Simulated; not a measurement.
# From contact to tunnelling in a linear Ni chain, part 2 of 5

How fast does the current decay across a gap in a linear Ni chain?

DFT PBE, plane waves, PAW; relaxation of a chain's period (the session's first sound run).

So far. Step 2 (The relaxed wire): The cell's length comes to 2.180 Å with an absolute moment of 1.19 μB a cell.

### 3. The wire at its relaxed period

This step: DFT PBE, plane waves, PAW; channels and complex bands of a perfect chain.

At the relaxed period the Bloch states of the perfect chain are found at each energy: those that move forward count the open channels, and those that decay describe how a disturbance dies away inside the wire itself. An energy step of 0.035 eV is under the 0.039 eV that the program asks for its thermal average at 300 K.

File input.yaml:

```yaml
crystal:
  lattice:
    - [7.5, 0.0, 0.0]
    - [0.0, 7.5, 0.0]
    - [0.0, 0.0, 2.1798291847]
  atoms:
    - { symbol: Ni, position: [0.5, 0.5, 0.0], spin: 1.11 }
magnetization:
  spin_polarized: true
kpoints:
  mp_grid: { grid: [1, 1, 37] }
scf:
  occupations: { method: fermi_dirac, width: 0.05 }
hamiltonian:
  xc: pbe
output:
  transmission:
    e_range: [-2, 2]
    de: 0.035
    kmesh: [1, 1]
    reduced_basis: true
    leads: [[0, 0]]
```

Command:

```
> dft run input.yaml --threads 4 --pin off --max-ram 8192MiB --backend cpu --events-out ev --progress --plain --runs-dir out
```

Numbers of over 12 decimals in the logs are rounded to 6 here.

Log:

```text
[...]
Crystal: 1 atoms, lattice volume = 122.615 Å³
Basis set: ecut = 420 eV, 2431 PW (Γ)
Bands: 14, of which v1, the nominal top of the filled ones, is band 9 counted from 1 (8 counted from 0)
Symmetry: 16 space group operations
[...]
k-points: 19 of 37
[...]
Starting moments: Σ|m| = 1.11 μB on 1 of 1 site
[...]
SCF iter   1: F=—  HF=-5835.723274 eV  |F-HF|=—  |Δ(HF+E_count)|=         —  Δρ=2.83e-2 (↑2.83e-2 ↓1.18e-2)  dr2=1.44e0  dr2_m=1.31e-1  M=1.263 μB ∫|m|=1.277 μB  β_m=0.30  ethr=3.10e-3  ⟨swp⟩=5.3  Hψ=3116  notcnv=0
[...]
SCF iter  26: F=-5836.959328 eV  HF=-5836.959328 eV  |F-HF|=1.17e-8  |Δ(HF+E_count)|=   8.17e-9  Δρ=3.30e-6 (↑1.37e-6 ↓3.30e-6)  dr2=1.62e-8  dr2_m=1.86e-9  M=1.139 μB ∫|m|=1.182 μB  ethr=5.56e-10  ⟨swp⟩=3.1  Hψ=1849  notcnv=0
SCF 1 converged in 26 iterations: F = -5836.959328 eV  dr2 = 1.62e-8
[...]
transmission: 6 of 36 steps passed
transmission: 9 of 36 steps passed
[...]
transmission: 36 of 36 steps passed
Symmetry: 8 space group operations
[...]
SCF iter   4: F=-5836.959327 eV  HF=-5836.959327 eV  |F-HF|=3.15e-10  |Δ(HF+E_count)|=   4.97e-7  Δρ=3.06e-6 (↑1.29e-6 ↓3.06e-6)  dr2=1.56e-9  dr2_m=4.51e-9  M=1.139 μB ∫|m|=1.182 μB  ethr=5.56e-10  ⟨swp⟩=1.8  Hψ=1324  notcnv=0
an SCF along what the orbitals of the run's state read of its open shells (or to have them read: on a GPU, or by another smearing), with 8 of the crystal's symmetry operations given up, reached no lower state that the run goes on to. This is no proof of a minimum
[...]
SCF iter   3: F=—  HF=-5836.959326 eV  |F-HF|=—  |Δ(HF+E_count)|=   2.90e-6  Δρ=1.31e-4 (↑8.62e-5 ↓1.31e-4)  dr2=2.88e-5  dr2_m=1.03e-6  M=1.139 μB ∫|m|=1.181 μB  ethr=1.79e-6  ⟨swp⟩=1.0  Hψ=1489  notcnv=0
[...]
SCF converged after 26 iterations
Magnetization: 1.1391 μB (9.5695 up, 8.4305 down)
Absolute magnetization: 1.1823 μB (∫|ρ↑−ρ↓|, with the PAW one-centre terms)
[...]
Per-site moments (μB) at R_I (Å): [(1.100079, 0.899180)]
Free energy (F): -5836.959328 eV
[...]
Internal energy: -5836.938425 eV  (E = F + TS)
E sigma→0 (E₀):  -5836.948876 eV
Entropy (-TS):   -0.020903 eV (-20.903 meV/atom)
Fermi energy:    -2.848317 eV
[...]
--- Band table (eV; the first three rows and the last of 38) ---
  k-point 0 ↑: bands = [... 5 lower, -4.7019, -4.6264, -4.2699, -3.5336, -3.5336, -0.2914, -0.2914, 1.5805, ... 1 higher]
  k-point 1 ↑: bands = [... 5 lower, -4.6882, -4.6226, -4.2659, -3.5607, -3.5607, -0.2535, -0.2535, 1.6027, ... 1 higher]
  k-point 2 ↑: bands = [... 5 lower, -4.6471, -4.6114, -4.2540, -3.6384, -3.6384, -0.1430, -0.1430, 1.6693, ... 1 higher]
  k-point 18 ↓: bands = [... 5 lower, -4.7341, -3.0210, -2.6918, -2.4120, 1.3949, 5.3384, 7.5552, 7.5552, ... 1 higher]
--- Transmission ---
  basis      : 497 plane waves across, 3 finite elements along
  points     : 1, standing for a mesh of 1 x 1
  filling    : by the input's occupations and mesh, since the crystals that have channels conduct as metals do. If one of these is a semiconductor, that mesh has misplaced its level
  energies   : 115 from -2.000000 to 1.990000 eV about the Fermi level, 0.035000 eV apart; the leads are filled to 0.000000 eV, and channels, transmission and decay are at -0.005000 eV
  crystal 0  : Ni1, at the sites [0, 0], period 2.1798 Å: whole cells are its period
    offset         : up to 0.0000 Å between an atom of the period and one for which it stands
    filled         : 0.7 meV over the level at which it is neutral
    channels       : 1.000000e0 up, 5.000000e0 down
    conductance    : 4.1317e14 S/m² at 300 K; may be off by some 0.0 % by where its bands' edges are placed, 0.0 % from the distance to neutral
```

The job ended after 43 s (4 threads of Arm Neoverse N1, shared host; peak memory 0.49 GiB).

This step gave:

```yaml
energy_at_zero_smearing: -5836.9489 eV
total_moment: 1.139 μB
absolute_moment: 1.182 μB
channels_at_the_energy_nearest_the_fermi_level_spin_up: 1
channels_at_the_energy_nearest_the_fermi_level_spin_down: 5
conductance_of_the_lead_as_this_run_defines_it: 3.000 G₀
band_gap: 0 eV
```

Open channels of the lead against energy, zero at the Fermi level:

```
energy (eV)  spin up  spin down
     -2.000        3          1
     -1.510        5          3
     -0.985        5          4
     -0.495        1          5
     -0.005        1          5
      0.485        1          3
      1.010        1          1
      1.500        1          1
```

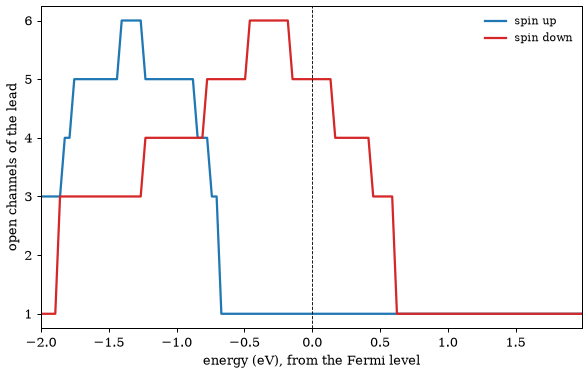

Open channels of the lead, plotted against energy.

Spin up; the slowest values at each energy, most degenerate partners merged, listed up to 1.5 1/Å. The Im kz of the slowest decaying states by energy, zero at the Fermi level:

```
energy (eV)  decay 1 (Å⁻¹)  decay 2 (Å⁻¹)  decay 3 (Å⁻¹)  decay 4 (Å⁻¹)
     -2.000          0.255          0.561          0.822           1.32
     -1.510          0.357           1.28           1.28           1.44
     -0.985          0.604           1.22           1.23           1.38
     -0.495          0.197          0.307          0.684          0.928
     -0.005          0.334          0.507          0.958           1.11
      0.485          0.386          0.635           1.04           1.12
      1.010          0.391          0.737          0.971           1.09
      1.500          0.358          0.813          0.898           1.06
```

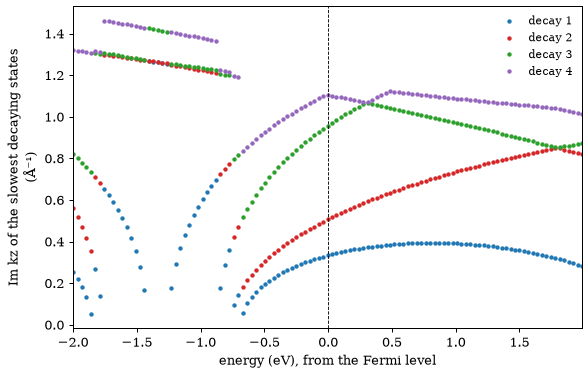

Im kz of the slowest decaying states, plotted against energy.

Spin down; the slowest values at each energy, most degenerate partners merged, listed up to 1.5 1/Å. Table of Im kz of the slowest decaying states by energy, zero at the Fermi level:

```
energy (eV)  decay 1 (Å⁻¹)  decay 2 (Å⁻¹)  decay 3 (Å⁻¹)  decay 4 (Å⁻¹)
     -2.000          0.233          0.579           1.05           1.13
     -1.510          0.354          0.868          0.988           1.26
     -0.985          0.507          0.750           1.21           1.23
     -0.495          0.190           1.16           1.17           1.34
     -0.005          0.461           1.11           1.12           1.28
      0.485          0.123          0.616          0.835           1.05
      1.010          0.221          0.433          0.913          0.979
      1.500          0.270          0.574          0.906          0.996
```

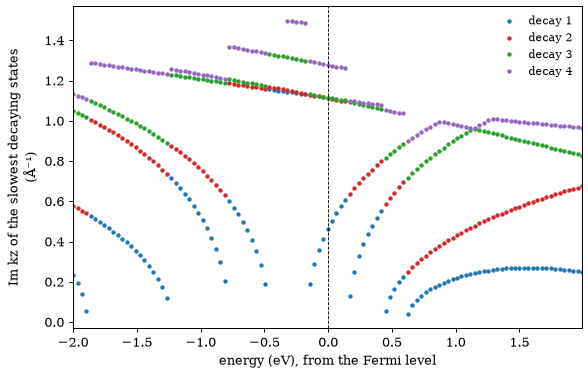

Im kz of the slowest decaying states against energy.

By hand: the program gives 4.1317 × 10^14 S/m² over the cell's cross-section of 56.25 Å² = 5.625 × 10^-19 m², so one cell conducts 2.324 × 10^-4 S. Divided by G0 = 2e²/h = 7.748 × 10^-5 S this is 3.00 G0, a resistance of 4.30 kΩ.

At the computed energy nearest the Fermi level there are 1 spin-up and 5 spin-down channels, and the thermal average gives 3.00 G₀.

### 4. Transmission between the leads, stretch of the bond -0.2 Å, k-mesh 1×1×5

This step: DFT PBE, plane waves, PAW; transmission of a junction in a chain.

System of this step: linear Ni chain. The cell holds 13 atoms: 13 Ni. Cell: a = 7.500 Å, b = 7.500 Å, c = 28.138 Å, α = 90.0°, β = 90.0°, γ = 90.0°. Vacuum lies along a and b. The structure's axis is c.

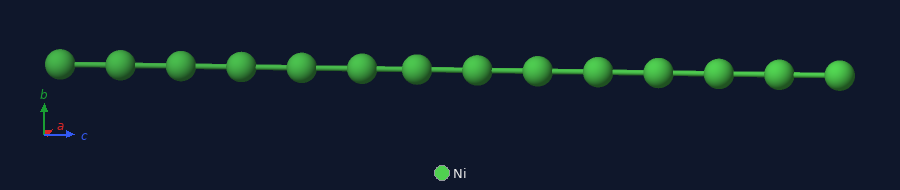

The cell of this step (nickel green). Some periodic images of atoms are drawn too.

The cell is now read as a scatterer between two semi-infinite leads, named by two sites one period apart. The scattering states in its self-consistent potential are matched to the leads' states at each energy. One point across is taken, as for a wire in vacuum.

File input.yaml:

```yaml
crystal:
  lattice:
    - [7.5, 0.0, 0.0]
    - [0.0, 7.5, 0.0]
    - [0.0, 0.0, 28.1377794009]
  atoms:
    - { symbol: Ni, position: [0.5, 0.5, 0.0], spin: 1.11 }
    - { symbol: Ni, position: [0.5, 0.5, 0.077469837], spin: 1.11 }
    - { symbol: Ni, position: [0.5, 0.5, 0.154939674], spin: 1.11 }
    - { symbol: Ni, position: [0.5, 0.5, 0.232409511], spin: 1.11 }
    - { symbol: Ni, position: [0.5, 0.5, 0.309879348], spin: 1.11 }
    - { symbol: Ni, position: [0.5, 0.5, 0.387349185], spin: 1.11 }
    - { symbol: Ni, position: [0.5, 0.5, 0.457711141], spin: 1.11 }
    - { symbol: Ni, position: [0.5, 0.5, 0.535180978], spin: 1.11 }
    - { symbol: Ni, position: [0.5, 0.5, 0.612650815], spin: 1.11 }
    - { symbol: Ni, position: [0.5, 0.5, 0.690120652], spin: 1.11 }
    - { symbol: Ni, position: [0.5, 0.5, 0.767590489], spin: 1.11 }
    - { symbol: Ni, position: [0.5, 0.5, 0.845060326], spin: 1.11 }
    - { symbol: Ni, position: [0.5, 0.5, 0.922530163], spin: 1.11 }
magnetization:
  spin_polarized: true
kpoints:
  mp_grid: { grid: [1, 1, 5] }
scf:
  occupations: { method: fermi_dirac, width: 0.05 }
hamiltonian:
  xc: pbe
output:
  transmission:
    e_range: [-2, 2]
    de: 0.035
    kmesh: [1, 1]
    reduced_basis: true
    leads: [[12, 0]]
  dos: { projected: true, e_range: [-4, 3] }
  write_potential: true
  write_density: true
  volumetric_format: npy
```

Log:

```text
[...]
Crystal: 13 atoms, lattice volume = 1582.750 Å³
Basis set: ecut = 420 eV, 30967 PW (Γ)
Bands: 150, of which v1, the nominal top of the filled ones, is band 117 counted from 1 (116 counted from 0)
Symmetry: 16 space group operations
[...]
k-points: 3 of 5
[...]
Starting moments: Σ|m| = 14.43 μB on 13 of 13 sites
[...]
SCF iter   1: F=—  HF=-75863.169005 eV  |F-HF|=—  |Δ(HF+E_count)|=         —  Δρ=3.02e-2 (↑3.02e-2 ↓1.24e-2)  dr2=2.07e1  dr2_m=2.02e0  M=16.689 μB ∫|m|=16.814 μB  β_m=0.30  ethr=3.10e-3  ⟨swp⟩=7.2  Hψ=3578  notcnv=0  defer=12
[...]
SCF iter  28: F=-75880.282034 eV  HF=-75880.282034 eV  |F-HF|=7.76e-8  |Δ(HF+E_count)|=   2.21e-9  Δρ=2.23e-6 (↑2.05e-7 ↓2.23e-6)  dr2=8.59e-8  dr2_m=1.67e-8  M=14.874 μB ∫|m|=15.390 μB  ethr=6.20e-12  ⟨swp⟩=10.7  Hψ=3796  notcnv=0
SCF 1 converged in 28 iterations: F = -75880.282034 eV  dr2 = 8.59e-8
[...]
transmission: 70 of 420 steps passed
transmission: 105 of 420 steps passed
[...]
transmission: 420 of 420 steps passed
Symmetry: 8 space group operations
[...]
Starting moments: Σ|m| = 14.43 μB on 13 of 13 sites; this step starts from the density that it was given
[...]
SCF iter   3: F=—  HF=-75880.282829 eV  |F-HF|=—  |Δ(HF+E_count)|=   1.19e-6  Δρ=1.37e-3 (↑1.97e-4 ↓1.37e-3)  dr2=5.00e-2  dr2_m=5.96e-3  M=14.891 μB ∫|m|=15.414 μB  ethr=4.27e-7  ⟨swp⟩=1.0  Hψ=2553  notcnv=0
[...]
WARN: The output density's exchange-correlation potential varies sharply where the density is thin. Do not read a vacuum level from v_tot or v_xc, or from such a field of the output density. On a cell that repeats whose density bears no net charge and no dipole along the vacuum's axis use v_es (v_loc + v_h of the components); under efield.dipole_correction with no amplitude use v_es + v_field, which holds any externa [...]
SCF converged after 28 iterations
Magnetization: 14.8736 μB (124.4368 up, 109.5632 down)
Absolute magnetization: 15.3927 μB (∫|ρ↑−ρ↓|, with the PAW one-centre terms)
[...]
Per-site moments (μB) at R_I (Å): [(1.104980, 0.899180), (1.106863, 0.899180), (1.107482, 0.899180), (1.103026, 0.899180), (1.090135, 0.899180), (1.072960, 0.816680), (1.072960, 0.816680), (1.090135, 0.899180), (1.103026, 0.899180), (1.107482, 0.899180), (1.106863, 0.899180), (1.104980, 0.899180), (1.103992, 0.899180)]
Free energy (F): -75880.282034 eV
[...]
Internal energy: -75880.010819 eV  (E = F + TS)
E sigma→0 (E₀):  -75880.146427 eV
Entropy (-TS):   -0.271215 eV (-20.863 meV/atom)
Fermi energy:    -2.845518 eV
[...]
--- Band table (eV; the first three rows and the last of 6) ---
  k-point 0 ↑: bands = [... 113 lower, -3.7439, -3.7237, -3.7159, -3.7121, -3.7121, -3.6493, -3.6260, -3.6094, ... 29 higher]
  k-point 1 ↑: bands = [... 113 lower, -3.7750, -3.7667, -3.7287, -3.7134, -3.6692, -3.6557, -3.6557, -3.5997, ... 29 higher]
  k-point 2 ↑: bands = [... 113 lower, -3.7728, -3.7522, -3.7382, -3.7111, -3.7101, -3.6031, -3.6031, -3.5906, ... 29 higher]
  k-point 2 ↓: bands = [... 113 lower, -2.7170, -2.7112, -2.6951, -2.6951, -2.6875, -2.5663, -2.4988, -2.3739, ... 29 higher]
--- Transmission ---
  basis      : 497 plane waves across, 35 finite elements along
  points     : 1, standing for a mesh of 1 x 1
[...]
crystal 0  : Ni1, at the sites [12, 0], period 2.1798 Å, over 28.34 Å; its Hamiltonian steps by up to 2.3 meV
[...]
filled         : 5.3 meV under the level at which it is neutral
    channels       : 1.000000e0 up, 5.000000e0 down
[...]
junction   : crystal 0 to crystal 0, -1.78 to 24.18 Å
    transmission   : 9.998158e-1 up, 4.799176e0 down
    error estimate : 2.817059e-5 up, 2.926213e-3 down from the reduction of the transverse basis, at the most 1.925650e-2 at -0.425000 eV
    conductance    : 3.9849e14 S/m² at 300 K (3.9842e14 on every other energy)
    error estimate : 0.0 % from the energy spacing and 0.0 % from band edges of the leads and from resonances (wavevectors taken as independent; lower de), 0.0 % from the reduction of the transverse basis, 0.0 % from the steps of its leads' Hamiltonians or their offsets (lay more layers), 0.0 % from the distance to neutral
    resistance     : 2.6186e-6 Ω µm² beyond half of each lead's own
```

Elapsed: 6.4 min, on 4 threads; peak memory 5 GiB; 25 min of CPU time.

Numbers from this step:

```
energy at zero smearing                                       : -75880.1464 eV
total moment                                                  : 14.87 μB
absolute moment                                               : 15.39 μB
transmission at the energy nearest the Fermi level, spin up   : 0.9998
transmission at the energy nearest the Fermi level, spin down : 4.799
step of the lead's Hamiltonian                                : 2.3 meV
conductance of the junction                                   : 2.893 G₀
```

Table of transmission by energy, zero at the Fermi level:

```
energy (eV)  spin up  spin down
     -2.000     2.56      0.940
     -1.790     3.27       1.46
     -1.615     4.29       1.96
     -1.405     4.78       2.05
     -1.265     5.18       2.49
     -1.195     4.67       2.77
     -0.985     4.88       3.27
     -0.810     3.37       3.51
     -0.600    0.998       4.33
     -0.390    0.999       4.94
     -0.215    1.000       5.33
     -0.005    1.000       4.80
      0.205    1.000       3.81
      0.415    1.000       3.30
      0.590    1.000       2.28
      0.800    1.000      1.000
      1.010    1.000      1.000
      1.185    1.000          1
      1.395    1.000      1.000
      1.605    0.999      1.000
      1.815    0.999      1.000
```

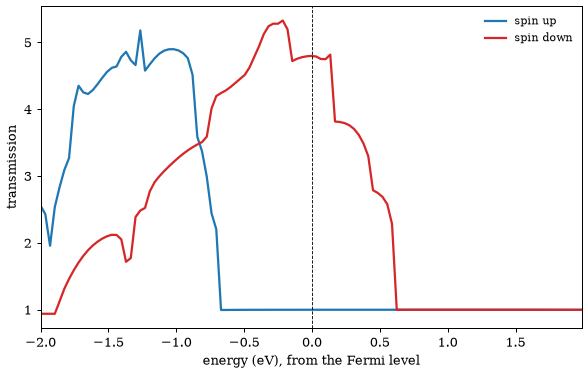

Transmission, plotted against energy.

The open channels of the lead by energy, zero at the Fermi level:

(Unchanged from step 3.)

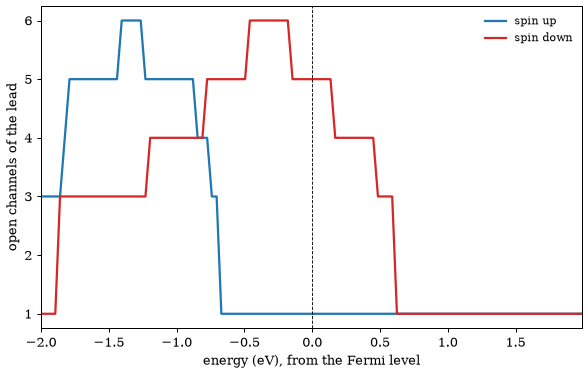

Open channels of the lead, plotted against energy.

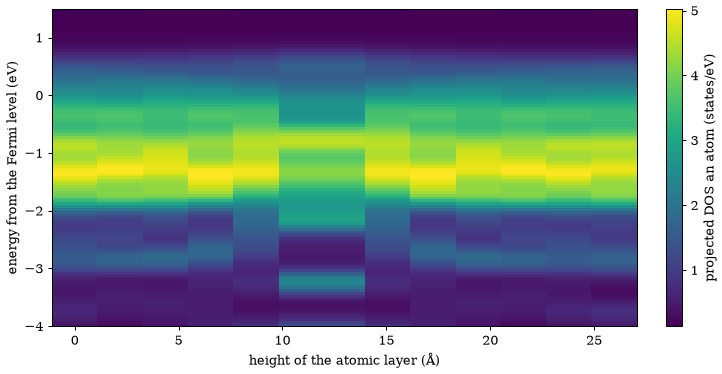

Projected DOS an atom over height of the atomic layer and energy from the Fermi level. Layers: Ni Ni Ni Ni Ni Ni Ni Ni Ni Ni Ni Ni Ni (hydrogen named only where alone); broadened by a Gaussian of 0.15 eV, since few k-points sample the long cell.

Site moment by atom:

```
atom  site moment (μB)
 Ni1              1.10
 Ni2              1.11
 Ni3              1.11
 Ni4              1.10
 Ni5              1.09
 Ni6              1.07
 Ni7              1.07
 Ni8              1.09
 Ni9              1.10
Ni10              1.11
Ni11              1.11
Ni12              1.10
Ni13              1.10
```

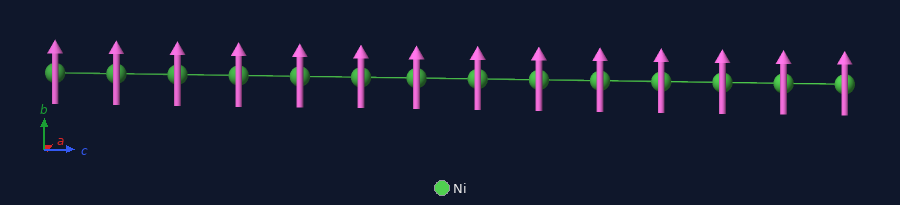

Site moment as arrows, the longest 1.11 μB. Up and down stand for the sign. Arrows give size and sign along the axis of quantisation, drawn up and down the page. Some periodic images of atoms are drawn too.

By hand: the program gives 3.9849 × 10^14 S/m² over the cell's cross-section of 56.25 Å² = 5.625 × 10^-19 m², so one cell conducts 2.242 × 10^-4 S. Divided by G0 = 2e²/h = 7.748 × 10^-5 S this is 2.89 G0, a resistance of 4.46 kΩ.

The conductance is 2.89 G₀, with 1 spin-up and 5 spin-down channels open in the lead. The lead's Hamiltonian steps by 2.3 meV, which the program lets pass, though it counts in the error estimate.

(Part 2 of 5 ends here.)

[Logs are printed without paths, hosts, clocks, repeated set-up lines and the standing remarks that a program may print on its own settings, such as how far it seeks lower states.]

[Hosts, paths, dates, database ids (printed as entryN), source tags and the programs' standing remarks are cut or masked in the printed files.]
